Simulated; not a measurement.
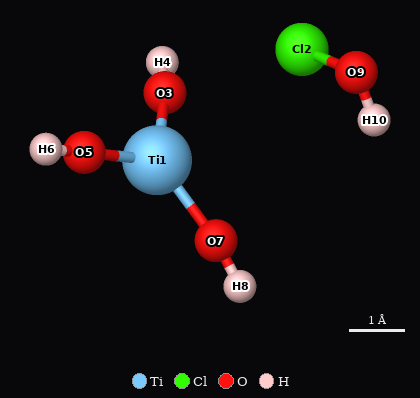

The starting structure (ball-and-stick view, seen at a tilt; atoms are numbered from 1 in the order of the input). Sticks mark near contacts. Bond lengths as drawn: Cl–O 1.67 Å, H–O 0.94 to 0.95 Å and O–Ti 1.81 to 1.82 Å.

# Molecular dynamics, with input and output: TiH4ClO4 (part 1 of 5)

System: TiH4ClO4, multiplicity 2.
Method: UHF/def2-SVP.

It belongs to a series of runs on one base structure; here: dynamics from the highest image of the converged band. Figures and captions count atoms from 1; the log counts them from 0 in places.

**Input file**
```yaml
crystal:
  periodic: [false, false, false]
  atoms:
    - { symbol: Ti, position_ang: [-0.205424, -0.275845, -0.261533] }
    - { symbol: Cl, position_ang: [0.819462, 0.299003, 2.915624] }
    - { symbol: O, position_ang: [1.602008, -0.076265, -0.257312] }
    - { symbol: H, position_ang: [2.525387, -0.014381, -0.416233] }
    - { symbol: O, position_ang: [-1.256821, 1.043299, -0.915425] }
    - { symbol: H, position_ang: [-1.806737, 1.715252, -1.272658] }
    - { symbol: O, position_ang: [-0.956978, -1.854176, 0.231289] }
    - { symbol: H, position_ang: [-1.393574, -2.676653, 0.350985] }
    - { symbol: O, position_ang: [-0.310698, 0.141968, 4.131894] }
    - { symbol: H, position_ang: [-0.623226, -0.7518, 4.067567] }
magnetization:
  spin_polarized: true
  initial_magnetization: 1
basis:
  gaussian: { orbitals: def2-SVP }
hamiltonian:
  xc: hf
md:
  timestep: 0.5
  n_steps: 200
  ensemble: nve
  temperature: 300.0
  initial_velocities: maxwell_boltzmann
  seed: 7532
```

Hardware: 4 threads of Intel Xeon (Granite Rapids), 32 GiB of memory available, shared host.

Launched with:
```bash
dft run input.yaml --threads 4 --pin off --max-ram 5120MiB --backend cpu --events-out ev --progress --plain --runs-dir out
```

**The program's output**
```
Engine: dft, x86_64-unknown-linux-gnu
Functional definition: HF
  exchange = exact_x
  correlation = 0
1353 factors; integrals over basis functions are off by at most 6.4e-4 eV
mean field evaluation 1: about -43775.0163 eV, gradient 5.2e1 eV
mean field evaluation 2: about -43775.1557 eV, gradient 5.2e1 eV
mean field evaluation 4: about -43789.6138 eV, gradient 7.2e0 eV
mean field evaluation 8: about -43790.9647 eV, gradient 3.7e-1 eV
mean field evaluation 16: about -43791.0134 eV, gradient 2.4e-5 eV
mean field evaluation 32: about -43789.6134 eV, gradient 1.5e1 eV
mean field evaluation 64: about -43790.4153 eV, gradient 7.7e-1 eV
mean field evaluation 96: about -43776.1029 eV, gradient 3.7e1 eV
mean field evaluation 128: about -43790.8584 eV, gradient 5.5e-1 eV
mean field evaluation 160: about -43786.6171 eV, gradient 7.7e0 eV
mean field evaluation 192: about -43783.3889 eV, gradient 4.3e0 eV
mean field evaluation 224: about -43782.8111 eV, gradient 6.5e0 eV
mean field -43791.01340540 eV, -1609.2900600335 hartree, gradient 2.4e-5 eV, S^2 0.753783; 2 other end points of the search recorded, 0 dependent functions left out
the calculation of the forces begins
reference -43791.01340540 eV, -1609.2900600335 hartree; 38, 37 occupied and 87, 88 virtual orbitals, 1353 factors
md step     0: t =     0.00 fs  T =   300.0 K  F+E_penalty+E_count = -43791.01340540 eV  E_kin = 0.310224 eV  conserved = -43790.70318140 eV  (346 SCF iters)
these checks for a lower state are left out or cut short: starts, cluster_reference, orbital_swaps, neighbouring_geometries, increment
1353 factors; integrals over basis functions are off by at most 6.8e-4 eV
mean field evaluation 256: about -43790.9916 eV, gradient 8.0e-1 eV
mean field -43790.99439623 eV, -1609.2893614595 hartree, gradient 2.3e-5 eV, S^2 0.753778; 0 other end points of the search recorded, 0 dependent functions left out
the calculation of the forces begins
reference -43790.99439623 eV, -1609.2893614595 hartree; 38, 37 occupied and 87, 88 virtual orbitals, 1353 factors
md step     1: t =     0.50 fs  T =   282.3 K  F+E_penalty+E_count = -43790.99439623 eV  E_kin = 0.291969 eV  conserved = -43790.70242680 eV  (80 SCF iters)
[... from here on the SCF iterations and repeated set-up lines of each step are left out, up to the last step ...]
md step     2: t =     1.00 fs  T =   240.0 K  F+E_penalty+E_count = -43790.94871069 eV  E_kin = 0.248162 eV  conserved = -43790.70054918 eV  (78 SCF iters)
md step     3: t =     1.50 fs  T =   199.6 K  F+E_penalty+E_count = -43790.90511585 eV  E_kin = 0.206352 eV  conserved = -43790.69876409 eV  (81 SCF iters)
md step     4: t =     2.00 fs  T =   186.1 K  F+E_penalty+E_count = -43790.89075811 eV  E_kin = 0.192439 eV  conserved = -43790.69831884 eV  (83 SCF iters)
md step     5: t =     2.50 fs  T =   206.1 K  F+E_penalty+E_count = -43790.91256340 eV  E_kin = 0.213132 eV  conserved = -43790.69943131 eV  (84 SCF iters)
md step     6: t =     3.00 fs  T =   244.3 K  F+E_penalty+E_count = -43790.95380213 eV  E_kin = 0.252609 eV  conserved = -43790.70119346 eV  (81 SCF iters)
md step     7: t =     3.50 fs  T =   275.4 K  F+E_penalty+E_count = -43790.98730843 eV  E_kin = 0.284801 eV  conserved = -43790.70250771 eV  (80 SCF iters)
md step     8: t =     4.00 fs  T =   280.0 K  F+E_penalty+E_count = -43790.99236628 eV  E_kin = 0.289594 eV  conserved = -43790.70277227 eV  (80 SCF iters)
md step     9: t =     4.50 fs  T =   254.1 K  F+E_penalty+E_count = -43790.96468300 eV  E_kin = 0.262778 eV  conserved = -43790.70190517 eV  (80 SCF iters)
md step    10: t =     5.00 fs  T =   210.4 K  F+E_penalty+E_count = -43790.91788035 eV  E_kin = 0.217592 eV  conserved = -43790.70028815 eV  (82 SCF iters)
md step    11: t =     5.50 fs  T =   172.5 K  F+E_penalty+E_count = -43790.87712257 eV  E_kin = 0.178342 eV  conserved = -43790.69878092 eV  (82 SCF iters)
md step    12: t =     6.00 fs  T =   161.6 K  F+E_penalty+E_count = -43790.86550513 eV  E_kin = 0.167130 eV  conserved = -43790.69837463 eV  (84 SCF iters)
md step    13: t =     6.50 fs  T =   183.4 K  F+E_penalty+E_count = -43790.88907518 eV  E_kin = 0.189632 eV  conserved = -43790.69944274 eV  (82 SCF iters)
md step    14: t =     7.00 fs  T =   222.5 K  F+E_penalty+E_count = -43790.93144789 eV  E_kin = 0.230111 eV  conserved = -43790.70133694 eV  (83 SCF iters)
md step    15: t =     7.50 fs  T =   252.2 K  F+E_penalty+E_count = -43790.96368402 eV  E_kin = 0.260845 eV  conserved = -43790.70283880 eV  (81 SCF iters)
md step    16: t =     8.00 fs  T =   251.3 K  F+E_penalty+E_count = -43790.96285224 eV  E_kin = 0.259864 eV  conserved = -43790.70298776 eV  (80 SCF iters)
md step    17: t =     8.50 fs  T =   217.8 K  F+E_penalty+E_count = -43790.92681587 eV  E_kin = 0.225171 eV  conserved = -43790.70164472 eV  (82 SCF iters)
md step    18: t =     9.00 fs  T =   170.7 K  F+E_penalty+E_count = -43790.87621568 eV  E_kin = 0.176568 eV  conserved = -43790.69964780 eV  (85 SCF iters)
md step    19: t =     9.50 fs  T =   138.3 K  F+E_penalty+E_count = -43790.84143162 eV  E_kin = 0.143052 eV  conserved = -43790.69837915 eV  (82 SCF iters)
md step    20: t =    10.00 fs  T =   138.4 K  F+E_penalty+E_count = -43790.84177721 eV  E_kin = 0.143086 eV  conserved = -43790.69869071 eV  (85 SCF iters)
md step    21: t =    10.50 fs  T =   166.9 K  F+E_penalty+E_count = -43790.87277172 eV  E_kin = 0.172585 eV  conserved = -43790.70018701 eV  (82 SCF iters)
md step    22: t =    11.00 fs  T =   202.9 K  F+E_penalty+E_count = -43790.91161714 eV  E_kin = 0.209846 eV  conserved = -43790.70177105 eV  (83 SCF iters)
md step    23: t =    11.50 fs  T =   223.3 K  F+E_penalty+E_count = -43790.93355137 eV  E_kin = 0.230956 eV  conserved = -43790.70259534 eV  (79 SCF iters)
md step    24: t =    12.00 fs  T =   215.7 K  F+E_penalty+E_count = -43790.92538201 eV  E_kin = 0.223025 eV  conserved = -43790.70235723 eV  (79 SCF iters)
md step    25: t =    12.50 fs  T =   183.4 K  F+E_penalty+E_count = -43790.89078684 eV  E_kin = 0.189603 eV  conserved = -43790.70118377 eV  (82 SCF iters)
md step    26: t =    13.00 fs  T =   143.7 K  F+E_penalty+E_count = -43790.84822707 eV  E_kin = 0.148604 eV  conserved = -43790.69962333 eV  (85 SCF iters)
md step    27: t =    13.50 fs  T =   119.3 K  F+E_penalty+E_count = -43790.82195329 eV  E_kin = 0.123385 eV  conserved = -43790.69856869 eV  (84 SCF iters)
md step    28: t =    14.00 fs  T =   125.1 K  F+E_penalty+E_count = -43790.82809746 eV  E_kin = 0.129330 eV  conserved = -43790.69876779 eV  (86 SCF iters)
md step    29: t =    14.50 fs  T =   157.9 K  F+E_penalty+E_count = -43790.86347963 eV  E_kin = 0.163282 eV  conserved = -43790.70019804 eV  (83 SCF iters)
md step    30: t =    15.00 fs  T =   197.5 K  F+E_penalty+E_count = -43790.90617154 eV  E_kin = 0.204189 eV  conserved = -43790.70198293 eV  (82 SCF iters)
md step    31: t =    15.50 fs  T =   218.5 K  F+E_penalty+E_count = -43790.92890801 eV  E_kin = 0.225931 eV  conserved = -43790.70297656 eV  (86 SCF iters)
md step    32: t =    16.00 fs  T =   207.1 K  F+E_penalty+E_count = -43790.91663465 eV  E_kin = 0.214136 eV  conserved = -43790.70249834 eV  (83 SCF iters)
md step    33: t =    16.50 fs  T =   170.2 K  F+E_penalty+E_count = -43790.87684960 eV  E_kin = 0.176051 eV  conserved = -43790.70079903 eV  (85 SCF iters)
md step    34: t =    17.00 fs  T =   132.0 K  F+E_penalty+E_count = -43790.83548331 eV  E_kin = 0.136450 eV  conserved = -43790.69903354 eV  (84 SCF iters)
md step    35: t =    17.50 fs  T =   116.8 K  F+E_penalty+E_count = -43790.81929029 eV  E_kin = 0.120820 eV  conserved = -43790.69847012 eV  (83 SCF iters)
md step    36: t =    18.00 fs  T =   133.0 K  F+E_penalty+E_count = -43790.83695616 eV  E_kin = 0.137563 eV  conserved = -43790.69939323 eV  (84 SCF iters)
md step    37: t =    18.50 fs  T =   167.9 K  F+E_penalty+E_count = -43790.87462495 eV  E_kin = 0.173652 eV  conserved = -43790.70097271 eV  (82 SCF iters)
md step    38: t =    19.00 fs  T =   198.9 K  F+E_penalty+E_count = -43790.90789251 eV  E_kin = 0.205714 eV  conserved = -43790.70217895 eV  (85 SCF iters)
md step    39: t =    19.50 fs  T =   208.0 K  F+E_penalty+E_count = -43790.91760215 eV  E_kin = 0.215133 eV  conserved = -43790.70246954 eV  (82 SCF iters)
md step    40: t =    20.00 fs  T =   190.6 K  F+E_penalty+E_count = -43790.89890776 eV  E_kin = 0.197110 eV  conserved = -43790.70179742 eV  (82 SCF iters)
md step    41: t =    20.50 fs  T =   156.5 K  F+E_penalty+E_count = -43790.86233597 eV  E_kin = 0.161845 eV  conserved = -43790.70049059 eV  (86 SCF iters)
md step    42: t =    21.00 fs  T =   124.9 K  F+E_penalty+E_count = -43790.82838555 eV  E_kin = 0.129168 eV  conserved = -43790.69921707 eV  (83 SCF iters)
md step    43: t =    21.50 fs  T =   114.2 K  F+E_penalty+E_count = -43790.81683317 eV  E_kin = 0.118088 eV  conserved = -43790.69874549 eV  (82 SCF iters)
md step    44: t =    22.00 fs  T =   131.0 K  F+E_penalty+E_count = -43790.83489678 eV  E_kin = 0.135449 eV  conserved = -43790.69944787 eV  (81 SCF iters)
md step    45: t =    22.50 fs  T =   165.1 K  F+E_penalty+E_count = -43790.87171507 eV  E_kin = 0.170745 eV  conserved = -43790.70096957 eV  (82 SCF iters)
md step    46: t =    23.00 fs  T =   194.9 K  F+E_penalty+E_count = -43790.90394798 eV  E_kin = 0.201552 eV  conserved = -43790.70239549 eV  (80 SCF iters)
md step    47: t =    23.50 fs  T =   200.3 K  F+E_penalty+E_count = -43790.90992301 eV  E_kin = 0.207135 eV  conserved = -43790.70278793 eV  (80 SCF iters)
md step    48: t =    24.00 fs  T =   176.2 K  F+E_penalty+E_count = -43790.88397459 eV  E_kin = 0.182183 eV  conserved = -43790.70179161 eV  (79 SCF iters)
md step    49: t =    24.50 fs  T =   136.9 K  F+E_penalty+E_count = -43790.84155047 eV  E_kin = 0.141540 eV  conserved = -43790.70001092 eV  (83 SCF iters)
md step    50: t =    25.00 fs  T =   107.3 K  F+E_penalty+E_count = -43790.80969352 eV  E_kin = 0.110960 eV  conserved = -43790.69873305 eV  (89 SCF iters)
md step    51: t =    25.50 fs  T =   105.3 K  F+E_penalty+E_count = -43790.80773783 eV  E_kin = 0.108865 eV  conserved = -43790.69887312 eV  (86 SCF iters)
md step    52: t =    26.00 fs  T =   129.2 K  F+E_penalty+E_count = -43790.83372303 eV  E_kin = 0.133565 eV  conserved = -43790.70015800 eV  (84 SCF iters)
md step    53: t =    26.50 fs  T =   161.0 K  F+E_penalty+E_count = -43790.86807849 eV  E_kin = 0.166514 eV  conserved = -43790.70156481 eV  (86 SCF iters)
md step    54: t =    27.00 fs  T =   180.3 K  F+E_penalty+E_count = -43790.88876421 eV  E_kin = 0.186485 eV  conserved = -43790.70227915 eV  (84 SCF iters)
md step    55: t =    27.50 fs  T =   176.1 K  F+E_penalty+E_count = -43790.88416618 eV  E_kin = 0.182116 eV  conserved = -43790.70205031 eV  (85 SCF iters)
md step    56: t =    28.00 fs  T =   151.4 K  F+E_penalty+E_count = -43790.85757771 eV  E_kin = 0.156511 eV  conserved = -43790.70106626 eV  (82 SCF iters)
md step    57: t =    28.50 fs  T =   120.4 K  F+E_penalty+E_count = -43790.82433688 eV  E_kin = 0.124500 eV  conserved = -43790.69983733 eV  (87 SCF iters)
md step    58: t =    29.00 fs  T =   101.1 K  F+E_penalty+E_count = -43790.80362571 eV  E_kin = 0.104588 eV  conserved = -43790.69903772 eV  (90 SCF iters)
md step    59: t =    29.50 fs  T =   105.2 K  F+E_penalty+E_count = -43790.80790332 eV  E_kin = 0.108752 eV  conserved = -43790.69915135 eV  (85 SCF iters)
md step    60: t =    30.00 fs  T =   130.8 K  F+E_penalty+E_count = -43790.83545502 eV  E_kin = 0.135297 eV  conserved = -43790.70015818 eV  (86 SCF iters)
md step    61: t =    30.50 fs  T =   163.7 K  F+E_penalty+E_count = -43790.87075982 eV  E_kin = 0.169232 eV  conserved = -43790.70152759 eV  (84 SCF iters)
md step    62: t =    31.00 fs  T =   184.1 K  F+E_penalty+E_count = -43790.89286077 eV  E_kin = 0.190402 eV  conserved = -43790.70245836 eV  (82 SCF iters)
md step    63: t =    31.50 fs  T =   179.5 K  F+E_penalty+E_count = -43790.88786767 eV  E_kin = 0.185590 eV  conserved = -43790.70227756 eV  (82 SCF iters)
md step    64: t =    32.00 fs  T =   152.9 K  F+E_penalty+E_count = -43790.85904487 eV  E_kin = 0.158086 eV  conserved = -43790.70095927 eV  (88 SCF iters)
md step    65: t =    32.50 fs  T =   123.1 K  F+E_penalty+E_count = -43790.82666271 eV  E_kin = 0.127277 eV  conserved = -43790.69938614 eV  (86 SCF iters)
md step    66: t =    33.00 fs  T =   111.9 K  F+E_penalty+E_count = -43790.81445330 eV  E_kin = 0.115684 eV  conserved = -43790.69876900 eV  (88 SCF iters)
md step    67: t =    33.50 fs  T =   127.9 K  F+E_penalty+E_count = -43790.83173110 eV  E_kin = 0.132213 eV  conserved = -43790.69951826 eV  (86 SCF iters)
md step    68: t =    34.00 fs  T =   160.8 K  F+E_penalty+E_count = -43790.86723451 eV  E_kin = 0.166313 eV  conserved = -43790.70092170 eV  (83 SCF iters)
md step    69: t =    34.50 fs  T =   190.9 K  F+E_penalty+E_count = -43790.89934916 eV  E_kin = 0.197375 eV  conserved = -43790.70197463 eV  (79 SCF iters)
md step    70: t =    35.00 fs  T =   202.3 K  F+E_penalty+E_count = -43790.91132545 eV  E_kin = 0.209176 eV  conserved = -43790.70214930 eV  (81 SCF iters)
md step    71: t =    35.50 fs  T =   191.9 K  F+E_penalty+E_count = -43790.89994776 eV  E_kin = 0.198472 eV  conserved = -43790.70147613 eV  (79 SCF iters)
md step    72: t =    36.00 fs  T =   169.3 K  F+E_penalty+E_count = -43790.87543457 eV  E_kin = 0.175065 eV  conserved = -43790.70036994 eV  (81 SCF iters)
md step    73: t =    36.50 fs  T =   150.3 K  F+E_penalty+E_count = -43790.85492155 eV  E_kin = 0.155470 eV  conserved = -43790.69945199 eV  (85 SCF iters)
md step    74: t =    37.00 fs  T =   148.4 K  F+E_penalty+E_count = -43790.85271922 eV  E_kin = 0.153479 eV  conserved = -43790.69924028 eV  (87 SCF iters)
md step    75: t =    37.50 fs  T =   166.8 K  F+E_penalty+E_count = -43790.87227751 eV  E_kin = 0.172441 eV  conserved = -43790.69983635 eV  (84 SCF iters)
md step    76: t =    38.00 fs  T =   196.9 K  F+E_penalty+E_count = -43790.90449748 eV  E_kin = 0.203579 eV  conserved = -43790.70091810 eV  (79 SCF iters)
md step    77: t =    38.50 fs  T =   223.2 K  F+E_penalty+E_count = -43790.93270085 eV  E_kin = 0.230759 eV  conserved = -43790.70194205 eV  (77 SCF iters)
md step    78: t =    39.00 fs  T =   231.2 K  F+E_penalty+E_count = -43790.94133875 eV  E_kin = 0.239032 eV  conserved = -43790.70230659 eV  (76 SCF iters)
md step    79: t =    39.50 fs  T =   216.4 K  F+E_penalty+E_count = -43790.92538803 eV  E_kin = 0.223759 eV  conserved = -43790.70162868 eV  (76 SCF iters)
md step    80: t =    40.00 fs  T =   189.1 K  F+E_penalty+E_count = -43790.89570820 eV  E_kin = 0.195495 eV  conserved = -43790.70021274 eV  (419 SCF iters)
md step    81: t =    40.50 fs  T =   169.0 K  F+E_penalty+E_count = -43790.87382452 eV  E_kin = 0.174721 eV  conserved = -43790.69910374 eV  (82 SCF iters)
md step    82: t =    41.00 fs  T =   171.2 K  F+E_penalty+E_count = -43790.87629599 eV  E_kin = 0.177086 eV  conserved = -43790.69921003 eV  (77 SCF iters)
md step    83: t =    41.50 fs  T =   194.5 K  F+E_penalty+E_count = -43790.90149855 eV  E_kin = 0.201127 eV  conserved = -43790.70037183 eV  (76 SCF iters)
md step    84: t =    42.00 fs  T =   222.6 K  F+E_penalty+E_count = -43790.93180039 eV  E_kin = 0.230177 eV  conserved = -43790.70162360 eV  (77 SCF iters)
md step    85: t =    42.50 fs  T =   237.5 K  F+E_penalty+E_count = -43790.94773246 eV  E_kin = 0.245576 eV  conserved = -43790.70215601 eV  (81 SCF iters)
md step    86: t =    43.00 fs  T =   230.9 K  F+E_penalty+E_count = -43790.94057223 eV  E_kin = 0.238803 eV  conserved = -43790.70176933 eV  (79 SCF iters)
md step    87: t =    43.50 fs  T =   208.1 K  F+E_penalty+E_count = -43790.91592025 eV  E_kin = 0.215151 eV  conserved = -43790.70076966 eV  (80 SCF iters)
md step    88: t =    44.00 fs  T =   183.1 K  F+E_penalty+E_count = -43790.88908613 eV  E_kin = 0.189327 eV  conserved = -43790.69975876 eV  (85 SCF iters)
md step    89: t =    44.50 fs  T =   170.6 K  F+E_penalty+E_count = -43790.87569946 eV  E_kin = 0.176365 eV  conserved = -43790.69933459 eV  (84 SCF iters)
md step    90: t =    45.00 fs  T =   176.8 K  F+E_penalty+E_count = -43790.88249964 eV  E_kin = 0.182791 eV  conserved = -43790.69970850 eV  (83 SCF iters)
md step    91: t =    45.50 fs  T =   196.7 K  F+E_penalty+E_count = -43790.90399082 eV  E_kin = 0.203391 eV  conserved = -43790.70059993 eV  (81 SCF iters)
md step    92: t =    46.00 fs  T =   217.6 K  F+E_penalty+E_count = -43790.92651788 eV  E_kin = 0.224993 eV  conserved = -43790.70152488 eV  (83 SCF iters)
md step    93: t =    46.50 fs  T =   226.1 K  F+E_penalty+E_count = -43790.93581697 eV  E_kin = 0.233771 eV  conserved = -43790.70204557 eV  (81 SCF iters)
md step    94: t =    47.00 fs  T =   215.1 K  F+E_penalty+E_count = -43790.92419164 eV  E_kin = 0.222383 eV  conserved = -43790.70180834 eV  (77 SCF iters)
md step    95: t =    47.50 fs  T =   188.7 K  F+E_penalty+E_count = -43790.89589569 eV  E_kin = 0.195134 eV  conserved = -43790.70076203 eV  (80 SCF iters)
md step    96: t =    48.00 fs  T =   162.1 K  F+E_penalty+E_count = -43790.86719136 eV  E_kin = 0.167665 eV  conserved = -43790.69952664 eV  (79 SCF iters)
md step    97: t =    48.50 fs  T =   152.3 K  F+E_penalty+E_count = -43790.85658018 eV  E_kin = 0.157469 eV  conserved = -43790.69911102 eV  (77 SCF iters)
md step    98: t =    49.00 fs  T =   164.6 K  F+E_penalty+E_count = -43790.87008427 eV  E_kin = 0.170193 eV  conserved = -43790.69989164 eV  (77 SCF iters)
md step    99: t =    49.50 fs  T =   188.3 K  F+E_penalty+E_count = -43790.89586862 eV  E_kin = 0.194677 eV  conserved = -43790.70119173 eV  (78 SCF iters)
md step   100: t =    50.00 fs  T =   205.0 K  F+E_penalty+E_count = -43790.91403483 eV  E_kin = 0.212000 eV  conserved = -43790.70203498 eV  (77 SCF iters)
md step   101: t =    50.50 fs  T =   202.4 K  F+E_penalty+E_count = -43790.91128348 eV  E_kin = 0.209339 eV  conserved = -43790.70194485 eV  (77 SCF iters)
md step   102: t =    51.00 fs  T =   181.4 K  F+E_penalty+E_count = -43790.88862777 eV  E_kin = 0.187566 eV  conserved = -43790.70106169 eV  (79 SCF iters)
md step   103: t =    51.50 fs  T =   154.3 K  F+E_penalty+E_count = -43790.85950475 eV  E_kin = 0.159563 eV  conserved = -43790.69994203 eV  (83 SCF iters)
md step   104: t =    52.00 fs  T =   137.2 K  F+E_penalty+E_count = -43790.84112083 eV  E_kin = 0.141841 eV  conserved = -43790.69927962 eV  (84 SCF iters)
md step   105: t =    52.50 fs  T =   139.5 K  F+E_penalty+E_count = -43790.84375840 eV  E_kin = 0.144276 eV  conserved = -43790.69948233 eV  (83 SCF iters)
md step   106: t =    53.00 fs  T =   158.8 K  F+E_penalty+E_count = -43790.86456582 eV  E_kin = 0.164201 eV  conserved = -43790.70036465 eV  (87 SCF iters)
md step   107: t =    53.50 fs  T =   182.6 K  F+E_penalty+E_count = -43790.89020860 eV  E_kin = 0.188863 eV  conserved = -43790.70134560 eV  (81 SCF iters)
md step   108: t =    54.00 fs  T =   197.0 K  F+E_penalty+E_count = -43790.90558380 eV  E_kin = 0.203666 eV  conserved = -43790.70191790 eV  (78 SCF iters)
md step   109: t =    54.50 fs  T =   193.5 K  F+E_penalty+E_count = -43790.90188406 eV  E_kin = 0.200055 eV  conserved = -43790.70182945 eV  (74 SCF iters)
md step   110: t =    55.00 fs  T =   173.9 K  F+E_penalty+E_count = -43790.88085640 eV  E_kin = 0.179822 eV  conserved = -43790.70103408 eV  (76 SCF iters)
```

Timing: the run behind this (10 atoms in its input) took 5.7 min (wall time) on 4 threads of Intel Xeon 6975P-C (Granite Rapids). The machine was shared, so the time is rough. The program was a development build.
